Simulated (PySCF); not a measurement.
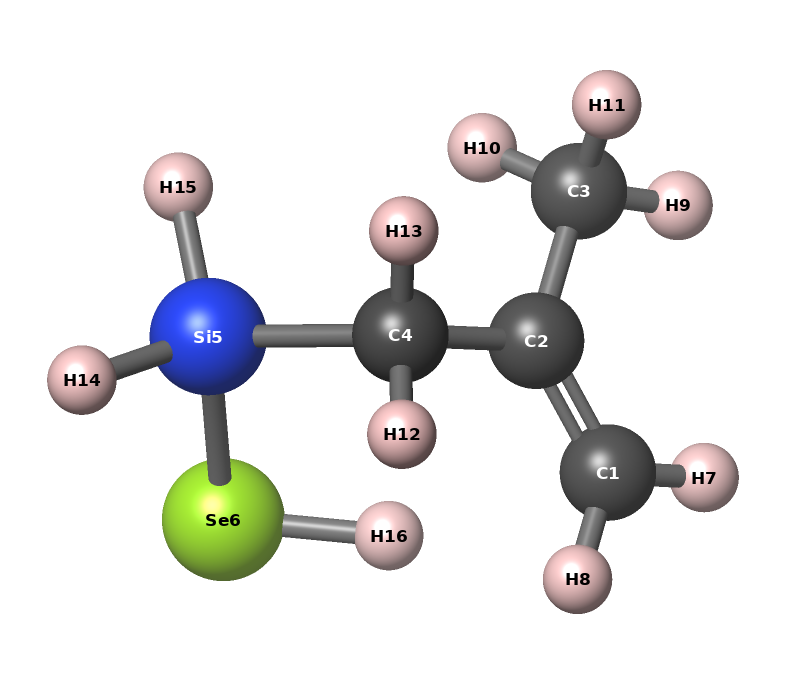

The computed structure is the end point of a GFN2-xTB optimisation. No frequency run is at hand to confirm it as a minimum. Method: B3LYP/pcJ-1 (pcSseg-1 on Se) indirect spin-spin coupling, non-relativistic, gas phase (PySCF 2.14.0). Isotopes: 13C, 1H, 29Si.

Give the spin–spin coupling constants of these pairs, with the number of bonds between them: C4/Si5, Si5/H15, Si5/H14, C2/Si5, Si5/H16, Si5/H13, Si5/H12, C1/Si5, C3/Si5.

```json
{"pair": "C4, Si5", "bonds apart": "1", "J (Hz)": "−40.9"}
{"pair": "Si5, H15", "bonds apart": "1", "J (Hz)": "−230.5"}
{"pair": "Si5, H14", "bonds apart": "1", "J (Hz)": "−234.8"}
{"pair": "C2, Si5", "bonds apart": "2", "J (Hz)": "6.1"}
{"pair": "Si5, H16", "bonds apart": "2", "J (Hz)": "4.1"}
{"pair": "Si5, H13", "bonds apart": "2", "J (Hz)": "5.6"}
{"pair": "Si5, H12", "bonds apart": "2", "J (Hz)": "7.6"}
{"pair": "C1, Si5", "bonds apart": "3", "J (Hz)": "−5.0"}
{"pair": "C3, Si5", "bonds apart": "3", "J (Hz)": "−1.5"}
```

The geometry is semi-empirical. Around Se, Si such bond lengths and angles can be off by a tenth of an ångström or more and by several degrees, and values that hang on the shape move with them.

Timing: the PySCF run behind this (16 atoms in its input) took 64 s on one thread of Intel Xeon 6975P-C, with a peak memory of 1.2 GiB. The host was shared with other jobs, which can slow a run.
